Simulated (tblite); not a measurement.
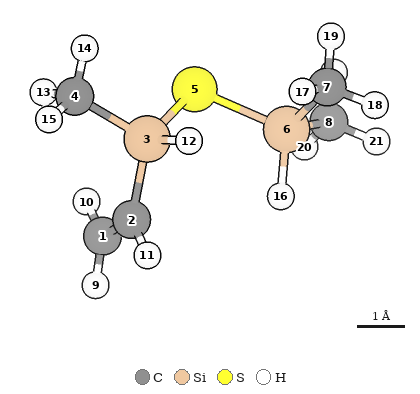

The input geometry (ball-and-stick view, seen at a tilt; atoms are numbered from 1 in the order of the input). Bond lengths as drawn: C–C 1.35 Å, C–H 1.08 to 1.10 Å, C–Si 1.84 to 1.85 Å, H–Si 1.47 to 1.49 Å and S–Si 2.15 Å.

# Geometry relaxation, with input and output: C₅H₁₄SSi₂ (part 1 of 2)

System: C₅H₁₄SSi₂.
Method: GFN2-xTB geometry optimisation, gas phase (tblite 0.8.0).

The input
```
{"job": {"xc": "GFN2-xTB", "basis": "xTB", "kind": "relax"}, "charge": 0, "multiplicity": 1}
C      2.630000    -1.331600    -1.213200
C      1.951300    -0.172600    -1.384300
Si     1.286500     0.892400    -0.043200
C      2.618800     1.694400     0.943000
S      0.087300    -0.318000     1.269400
Si    -1.664000    -0.470200     0.022900
C     -2.692100     1.053200     0.245400
C     -2.577300    -1.988300     0.537800
H      2.983100    -1.891100    -2.071700
H      2.818800    -1.754600    -0.227300
H      1.772000     0.197700    -2.377600
H      0.419900     1.946800    -0.644100
H      3.256100     0.939200     1.436300
H      2.208500     2.318800     1.739600
H      3.252200     2.327100     0.325300
H     -1.262000    -0.603300    -1.384400
H     -2.158300     1.955000    -0.062900
H     -3.611800     0.980800    -0.343900
H     -2.984200     1.185500     1.301900
H     -1.963900    -2.888300     0.413700
H     -3.489400    -2.114900    -0.067500
H     -2.892000    -1.938600     1.584000
```

The first line tells a small driver script what to run in tblite; the rest is the geometry in Å.

Hardware: 1 CPU thread, shared host.

Command:
```bash
OMP_NUM_THREADS=1 python <driver script> task.json out
```

What the program printed
```
step      E/eV     max force
  0    -667.55786    2.165
  1    -667.66035    1.569
  2    -667.68472    0.443
  3    -667.69305    0.304
  4    -667.71403    0.357
  5    -667.72105    0.292
  6    -667.72710    0.161
  7    -667.73109    0.148
  8    -667.73577    0.209
  9    -667.73911    0.157
 10    -667.74107    0.078
 11    -667.74223    0.083
 12    -667.74344    0.122
 13    -667.74479    0.111
 14    -667.74596    0.079
 15    -667.74686    0.067
 16    -667.74768    0.067
 17    -667.74853    0.075
 18    -667.74932    0.069
 19    -667.74995    0.050
 20    -667.75048    0.050
 21    -667.75107    0.058
 22    -667.75182    0.076
 23    -667.75273    0.081
 24    -667.75370    0.064
 25    -667.75463    0.071
 26    -667.75545    0.068
 27    -667.75609    0.066
 28    -667.75654    0.044
 29    -667.75691    0.039
 30    -667.75691    0.039
 31    -667.75709    0.035
 32    -667.75747    0.040
 33    -667.75762    0.033
 34    -667.75790    0.050
 35    -667.75828    0.060
 36    -667.75870    0.052
 37    -667.75918    0.057
 38    -667.75956    0.047
 39    -667.75987    0.042
 40    -667.76020    0.042
 41    -667.76057    0.055
 42    -667.76089    0.048
 43    -667.76116    0.030
 44    -667.76143    0.045
 45    -667.76179    0.060
 46    -667.76223    0.061
 47    -667.76261    0.051
 48    -667.76288    0.038
 49    -667.76311    0.042
 50    -667.76339    0.054
 51    -667.76370    0.048
 52    -667.76398    0.046
 53    -667.76423    0.048
 54    -667.76455    0.055
 55    -667.76503    0.072
 56    -667.76566    0.076
 57    -667.76631    0.074
 58    -667.76694    0.080
 59    -667.76769    0.072
 60    -667.76869    0.090
 61    -667.76975    0.089
 62    -667.77045    0.049
 63    -667.77080    0.037
 64    -667.77104    0.033
 65    -667.77132    0.044
 66    -667.77162    0.047
 67    -667.77186    0.038
 68    -667.77204    0.028
 69    -667.77220    0.031
 70    -667.77241    0.045
 71    -667.77271    0.050
 72    -667.77303    0.045
 73    -667.77333    0.048
 74    -667.77362    0.041
 75    -667.77395    0.042
 76    -667.77427    0.041
 77    -667.77454    0.033
 78    -667.77475    0.034
 79    -667.77497    0.035
 80    -667.77528    0.050
 81    -667.77569    0.063
 82    -667.77614    0.056
 83    -667.77616    0.106
 84    -667.77674    0.055
 85    -667.77697    0.047
 86    -667.77785    0.052
 87    -667.77823    0.055
 88    -667.77931    0.064
 89    -667.78004    0.098
 90    -667.78043    0.109
 91    -667.78159    0.069
 92    -667.78325    0.084
 93    -667.78643    0.122
 94    -667.78855    0.117
 95    -667.78981    0.083
 96    -667.79126    0.121
 97    -667.79238    0.133
 98    -667.79387    0.138
 99    -667.79610    0.135
100    -667.79660    0.065
101    -667.79738    0.083
102    -667.79810    0.077
103    -667.79908    0.072
104    -667.79953    0.049
105    -667.80000    0.043
106    -667.80040    0.043
107    -667.80094    0.042
108    -667.80147    0.074
109    -667.80199    0.080
110    -667.80243    0.061
111    -667.80287    0.041
112    -667.80319    0.046
113    -667.80355    0.041
114    -667.80377    0.026
115    -667.80391    0.026
116    -667.80403    0.026
117    -667.80420    0.034
118    -667.80442    0.036
119    -667.80467    0.040
120    -667.80488    0.025
121    -667.80504    0.029
122    -667.80517    0.028
123    -667.80529    0.026
124    -667.80535    0.018
125    -667.80539    0.014
126    -667.80542    0.011
127    -667.80544    0.011
128    -667.80546    0.012
129    -667.80548    0.011
130    -667.80550    0.011
131    -667.80552    0.009
132    -667.80553    0.008
133    -667.80555    0.012
134    -667.80557    0.015
135    -667.80560    0.015
136    -667.80564    0.020
137    -667.80567    0.021
138    -667.80571    0.019
139    -667.80576    0.019
140    -667.80581    0.018
141    -667.80586    0.016
142    -667.80590    0.012
143    -667.80594    0.013
144    -667.80597    0.012
145    -667.80601    0.014
146    -667.80606    0.014
147    -667.80610    0.013
148    -667.80613    0.015
149    -667.80616    0.014
150    -667.80619    0.012
151    -667.80623    0.012
152    -667.80625    0.014
153    -667.80628    0.015
154    -667.80631    0.012
155    -667.80633    0.009
156    -667.80635    0.012
157    -667.80637    0.015
158    -667.80641    0.018
159    -667.80647    0.020
160    -667.80654    0.017
161    -667.80659    0.013
162    -667.80662    0.012
163    -667.80665    0.012
164    -667.80668    0.011
165    -667.80671    0.013
166    -667.80675    0.015
167    -667.80678    0.013
168    -667.80682    0.016
169    -667.80684    0.015
170    -667.80687    0.011
171    -667.80689    0.009
172    -667.80691    0.008
173    -667.80692    0.008
174    -667.80693    0.007
175    -667.80693    0.006
176    -667.80694    0.008
177    -667.80695    0.009
178    -667.80695    0.009
179    -667.80696    0.007
180    -667.80697    0.007
181    -667.80697    0.006
182    -667.80698    0.011
183    -667.80699    0.014
184    -667.80701    0.014
185    -667.80702    0.009
186    -667.80704    0.007
187    -667.80705    0.008
188    -667.80705    0.007
189    -667.80706    0.006
190    -667.80707    0.007
191    -667.80708    0.007
192    -667.80709    0.007
193    -667.80709    0.006
194    -667.80710    0.006
195    -667.80710    0.006
196    -667.80711    0.005
197    -667.80711    0.004
198    -667.80712    0.005
199    -667.80713    0.006
200    -667.80713    0.006
201    -667.80714    0.006
202    -667.80714    0.005
203    -667.80715    0.004
204    -667.80715    0.006
205    -667.80716    0.005
206    -667.80716    0.006
207    -667.80717    0.010
208    -667.80719    0.012
209    -667.80720    0.012
210    -667.80722    0.011
211    -667.80723    0.009
212    -667.80725    0.010
213    -667.80727    0.013
214    -667.80730    0.011
215    -667.80732    0.009
216    -667.80734    0.011
217    -667.80737    0.013
218    -667.80739    0.014
219    -667.80742    0.012
220    -667.80744    0.009
221    -667.80745    0.007
222    -667.80747    0.010
223    -667.80749    0.012
224    -667.80751    0.016
225    -667.80754    0.015
226    -667.80756    0.011
227    -667.80758    0.009
228    -667.80759    0.007
229    -667.80760    0.009
230    -667.80761    0.009
231    -667.80763    0.011
232    -667.80765    0.009
233    -667.80767    0.010
234    -667.80769    0.012
235    -667.80770    0.012
236    -667.80773    0.010
237    -667.80775    0.010
238    -667.80777    0.010
239    -667.80779    0.015
240    -667.80780    0.016
241    -667.80781    0.011
242    -667.80783    0.009
243    -667.80785    0.009
244    -667.80787    0.015
245    -667.80789    0.015
246    -667.80791    0.011
247    -667.80792    0.009
248    -667.80794    0.011
249    -667.80796    0.016
250    -667.80798    0.012
251    -667.80799    0.008
252    -667.80801    0.009
253    -667.80802    0.009
254    -667.80803    0.010
255    -667.80804    0.008
256    -667.80805    0.006
257    -667.80806    0.007
258    -667.80806    0.008
259    -667.80807    0.007
260    -667.80808    0.007
261    -667.80808    0.007
262    -667.80809    0.007
263    -667.80810    0.008
264    -667.80811    0.007
265    -667.80811    0.005
266    -667.80812    0.005
267    -667.80813    0.005
268    -667.80813    0.007
269    -667.80814    0.006
270    -667.80815    0.005
271    -667.80815    0.006
272    -667.80816    0.007
273    -667.80817    0.007
274    -667.80818    0.005
275    -667.80819    0.005
276    -667.80819    0.006
277    -667.80820    0.008
278    -667.80821    0.007
279    -667.80822    0.007
280    -667.80823    0.009
281    -667.80824    0.010
282    -667.80826    0.010
283    -667.80827    0.008
284    -667.80828    0.007
285    -667.80829    0.007
286    -667.80831    0.011
287    -667.80832    0.014
288    -667.80834    0.014
289    -667.80836    0.009
290    -667.80837    0.009
291    -667.80839    0.009
292    -667.80841    0.010
293    -667.80842    0.009
294    -667.80844    0.009
295    -667.80845    0.013
296    -667.80847    0.016
297    -667.80849    0.017
298    -667.80850    0.018
299    -667.80853    0.011
300    -667.80854    0.009
301    -667.80857    0.014
302    -667.80860    0.018
303    -667.80863    0.017
304    -667.80867    0.012
305    -667.80871    0.020
306    -667.80875    0.013
307    -667.80879    0.013
308    -667.80876    0.053
309    -667.80885    0.015
310    -667.80885    0.009
311    -667.80889    0.008
312    -667.80891    0.015
313    -667.80893    0.014
314    -667.80898    0.012
315    -667.80900    0.011
316    -667.80903    0.016
317    -667.80907    0.015
318    -667.80910    0.014
319    -667.80914    0.011
320    -667.80915    0.012
321    -667.80918    0.022
322    -667.80920    0.013
323    -667.80923    0.009
324    -667.80927    0.012
325    -667.80930    0.016
326    -667.80932    0.016
327    -667.80935    0.010
328    -667.80937    0.015
329    -667.80940    0.021
330    -667.80944    0.019
331    -667.80948    0.014
332    -667.80952    0.021
333    -667.80959    0.019
334    -667.80969    0.030
335    -667.80978    0.027
336    -667.80984    0.016
337    -667.80990    0.028
338    -667.80998    0.042
339    -667.81008    0.031
340    -667.81024    0.035
341    -667.81033    0.027
342    -667.81047    0.026
343    -667.81061    0.033
344    -667.81074    0.029
345    -667.81091    0.028
346    -667.81085    0.066
347    -667.81118    0.025
348    -667.81128    0.020
349    -667.81141    0.029
350    -667.81154    0.030
351    -667.81189    0.026
352    -667.81201    0.038
353    -667.81219    0.027
354    -667.81239    0.030
355    -667.81249    0.020
356    -667.81260    0.024
357    -667.81276    0.034
358    -667.81287    0.024
359    -667.81298    0.026
360    -667.81307    0.022
361    -667.81325    0.029
362    -667.81336    0.049
363    -667.81350    0.035
364    -667.81361    0.022
365    -667.81370    0.019
366    -667.81379    0.027
367    -667.81392    0.034
368    -667.81401    0.021
369    -667.81408    0.029
370    -667.81415    0.019
371    -667.81422    0.022
372    -667.81430    0.017
373    -667.81436    0.020
374    -667.81444    0.019
375    -667.81452    0.023
376    -667.81459    0.025
377    -667.81466    0.022
378    -667.81472    0.018
379    -667.81478    0.020
380    -667.81482    0.013
381    -667.81488    0.013
382    -667.81491    0.016
383    -667.81496    0.017
384    -667.81500    0.014
385    -667.81502    0.017
386    -667.81504    0.016
387    -667.81506    0.010
388    -667.81508    0.008
389    -667.81509    0.008
390    -667.81511    0.012
391    -667.81513    0.012
392    -667.81515    0.009
393    -667.81517    0.011
394    -667.81518    0.015
395    -667.81520    0.014
396    -667.81522    0.011
397    -667.81523    0.009
398    -667.81524    0.006
399    -667.81524    0.009
400    -667.81525    0.009
401    -667.81526    0.009
402    -667.81528    0.012
403    -667.81529    0.011
404    -667.81529    0.007
405    -667.81530    0.007
406    -667.81531    0.006
407    -667.81531    0.006
408    -667.81532    0.005
409    -667.81532    0.006
410    -667.81532    0.004
```

Trajectory as extended XYZ (Å, eV, eV/Å), 12 frames, from step=0 to step=410
```
22
Properties=species:S:1:pos:R:3:forces:R:3 step=0 energy=-667.55786
C     2.6300   -1.3316   -1.2132   -0.7770   1.1700  -0.2500
C     1.9513   -0.1726   -1.3843    1.1150  -1.8420  -0.2280
Si    1.2865    0.8924   -0.0432   -1.2060   0.4590   0.0340
C     2.6188    1.6944    0.9430    1.0520   0.2770   1.1020
S     0.0873   -0.3180    1.2694   -0.0020   0.0010   0.0420
Si   -1.6640   -0.4702    0.0229    0.9050  -0.0640  -0.4770
C    -2.6921    1.0532    0.2454   -0.7950   0.9350   0.3780
C    -2.5773   -1.9883    0.5378   -0.8300  -1.1290   0.2380
H     2.9831   -1.8911   -2.0717    0.0090   0.0050   0.2270
H     2.8188   -1.7546   -0.2273   -0.0870   0.2230  -0.3940
H     1.7720    0.1977   -2.3776    0.1130  -0.1400  -0.3450
H     0.4199    1.9468   -0.6441    0.1550  -0.2560   0.1260
H     3.2561    0.9392    1.4363   -0.2310   0.3950  -0.2710
H     2.2085    2.3188    1.7396    0.0700  -0.0880  -0.1270
H     3.2522    2.3271    0.3253   -0.0070  -0.1050   0.0530
H    -1.2620   -0.6033   -1.3844    0.0920   0.0110   0.0150
H    -2.1583    1.9550   -0.0629   -0.1640  -0.1400   0.0680
H    -3.6118    0.9808   -0.3439    0.2050   0.1300   0.1620
H    -2.9842    1.1855    1.3019    0.1160  -0.0060  -0.4880
H    -1.9639   -2.8883    0.4137   -0.2460   0.2430   0.0800
H    -3.4894   -2.1149   -0.0675    0.4080  -0.0060   0.2630
H    -2.8920   -1.9386    1.5840    0.1030  -0.0750  -0.2050
22
Properties=species:S:1:pos:R:3:forces:R:3 step=37 energy=-667.75918
C     2.6096   -1.3010   -1.2497   -0.0270   0.0010  -0.0030
C     2.0124   -0.1383   -1.4637   -0.0170   0.0190  -0.0030
Si    1.3220    0.9562   -0.0881    0.0380  -0.0330   0.0260
C     2.6824    1.6961    1.0040    0.0280  -0.0040   0.0190
S     0.0841   -0.2709    1.1936   -0.0280   0.0070  -0.0280
Si   -1.7083   -0.4979   -0.0021    0.0050   0.0150  -0.0290
C    -2.7606    1.0671    0.2277   -0.0110   0.0090   0.0040
C    -2.6163   -2.0508    0.5881   -0.0070  -0.0160   0.0110
H     2.9920   -1.9201   -2.0473   -0.0020   0.0140  -0.0150
H     2.7310   -1.6952   -0.2532    0.0020   0.0120   0.0040
H     1.8956    0.2088   -2.4838    0.0440  -0.0080   0.0130
H     0.4814    2.0046   -0.6746   -0.0090   0.0130  -0.0070
H     3.2822    0.9190    1.4692   -0.0340  -0.0110  -0.0030
H     2.2588    2.3039    1.7985    0.0050  -0.0200  -0.0180
H     3.3508    2.3225    0.4208   -0.0270  -0.0020  -0.0090
H    -1.2880   -0.6456   -1.4013    0.0010   0.0020   0.0190
H    -2.2133    1.9531   -0.0826   -0.0100   0.0000   0.0050
H    -3.6791    1.0269   -0.3497    0.0110  -0.0270  -0.0090
H    -3.0321    1.2004    1.2720    0.0070   0.0030  -0.0080
H    -1.9993   -2.9355    0.4677    0.0150  -0.0010   0.0110
H    -3.5272   -2.2025    0.0170    0.0030   0.0170   0.0020
H    -2.8886   -1.9813    1.6367    0.0140   0.0090   0.0170
22
Properties=species:S:1:pos:R:3:forces:R:3 step=74 energy=-667.77362
C     2.5396   -1.2847   -1.3227   -0.0400   0.0040  -0.0060
C     2.0964   -0.0479   -1.4922    0.0160   0.0040   0.0100
Si    1.3522    0.9968   -0.1063    0.0120   0.0030   0.0090
C     2.7075    1.6367    1.0564   -0.0080  -0.0020  -0.0190
S     0.0694   -0.2151    1.1396   -0.0070  -0.0250   0.0010
Si   -1.7333   -0.5014   -0.0233    0.0200   0.0200  -0.0090
C    -2.8362    1.0365    0.1416    0.0090  -0.0060  -0.0060
C    -2.5746   -2.0353    0.7008    0.0040   0.0040  -0.0010
H     2.9855   -1.8595   -2.1211   -0.0080   0.0020   0.0170
H     2.4598   -1.7816   -0.3680    0.0020   0.0020  -0.0290
H     2.1924    0.4079   -2.4710   -0.0070  -0.0040   0.0280
H     0.5415    2.0751   -0.6835    0.0170  -0.0010   0.0120
H     3.2489    0.8098    1.5084   -0.0230   0.0120  -0.0100
H     2.2870    2.2327    1.8610    0.0110  -0.0050  -0.0240
H     3.4238    2.2484    0.5163   -0.0110   0.0100   0.0150
H    -1.3424   -0.7052   -1.4212    0.0270  -0.0090  -0.0090
H    -2.3297    1.9283   -0.2173   -0.0040  -0.0070   0.0040
H    -3.7511    0.9216   -0.4321    0.0030   0.0090   0.0190
H    -3.1102    1.2102    1.1793   -0.0020   0.0030  -0.0210
H    -1.9544   -2.9169    0.5762    0.0120  -0.0090   0.0070
H    -3.5257   -2.2258    0.2141   -0.0120   0.0080   0.0050
H    -2.7568   -1.9112    1.7641   -0.0110  -0.0120   0.0080
```

Timing: the GFN2-xTB geometry optimisation behind this (22 atoms in its input) took 3.5 s (wall time) on one thread of Arm Neoverse V2. The machine was shared with other jobs.
